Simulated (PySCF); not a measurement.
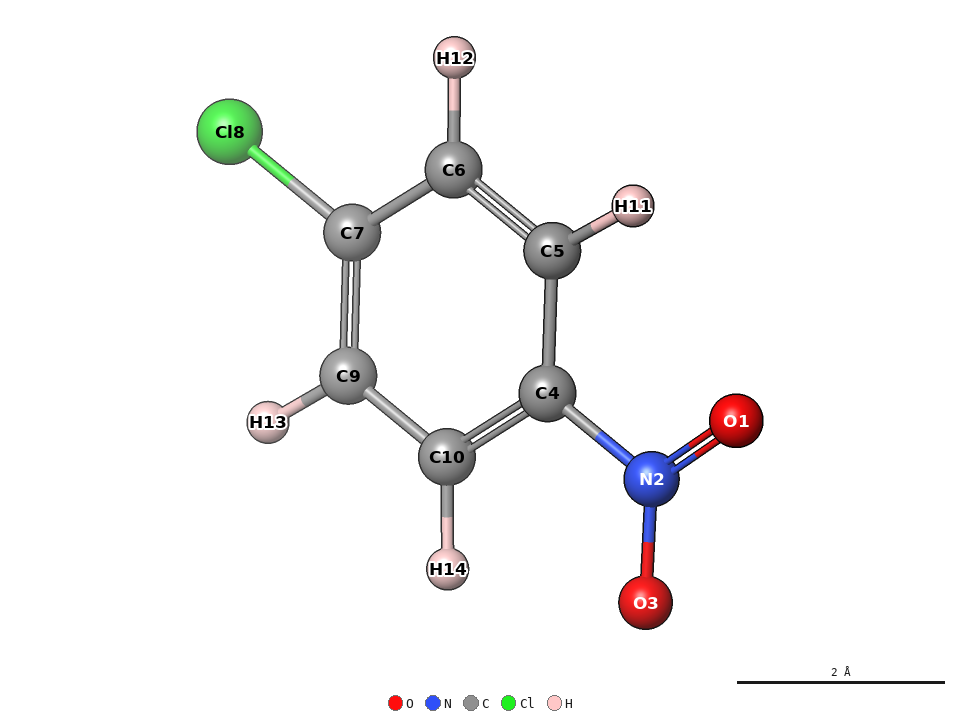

Orthographic view. Atoms fade into the background with distance from the viewer. The computed structure is the end point of a PBE0-D3(BJ)/def2-SVP optimisation. No frequency run is at hand to confirm it as a minimum.

Write a MOL file (V2000) with the atoms in numerical order, bonds sorted by atom number with the orders drawn, and coordinates in the frame of the picture: x right, y up, z towards the viewer, origin at the mean position.

```
C6H4ClNO2
                    3D

 14 14  0  0  0  0  0  0  0  0999 V2000
    2.4500   -0.7800    1.7600 O   0  0  0  0  0  0  0  0  0  0  0  0
    1.6300   -1.3400    1.0800 N   0  0  0  0  0  0  0  0  0  0  0  0
    1.5700   -2.5400    0.9000 O   0  0  0  0  0  0  0  0  0  0  0  0
    0.6200   -0.5100    0.4100 C   0  0  0  0  0  0  0  0  0  0  0  0
    0.6700    0.8700    0.5800 C   0  0  0  0  0  0  0  0  0  0  0  0
   -0.2900    1.6600   -0.0500 C   0  0  0  0  0  0  0  0  0  0  0  0
   -1.2700    1.0500   -0.8400 C   0  0  0  0  0  0  0  0  0  0  0  0
   -2.4600    2.0200   -1.6200 Cl  0  0  0  0  0  0  0  0  0  0  0  0
   -1.3100   -0.3400   -1.0000 C   0  0  0  0  0  0  0  0  0  0  0  0
   -0.3500   -1.1300   -0.3700 C   0  0  0  0  0  0  0  0  0  0  0  0
    1.4500    1.3000    1.2000 H   0  0  0  0  0  0  0  0  0  0  0  0
   -0.2800    2.7400    0.0500 H   0  0  0  0  0  0  0  0  0  0  0  0
   -2.0900   -0.7900   -1.6200 H   0  0  0  0  0  0  0  0  0  0  0  0
   -0.3500   -2.2100   -0.4700 H   0  0  0  0  0  0  0  0  0  0  0  0
  1  2  2  0
  2  3  1  0
  2  4  1  0
  4  5  1  0
  4 10  2  0
  5  6  2  0
  5 11  1  0
  6  7  1  0
  6 12  1  0
  7  8  1  0
  7  9  2  0
  9 10  1  0
  9 13  1  0
 10 14  1  0
M  CHG  2   2   1   3  -1
M  END
```

The PBE0-D3(BJ)/def2-SVP geometry optimisation behind this (14 atoms in its input) needed 95 s of wall time on one thread (processor not recorded).
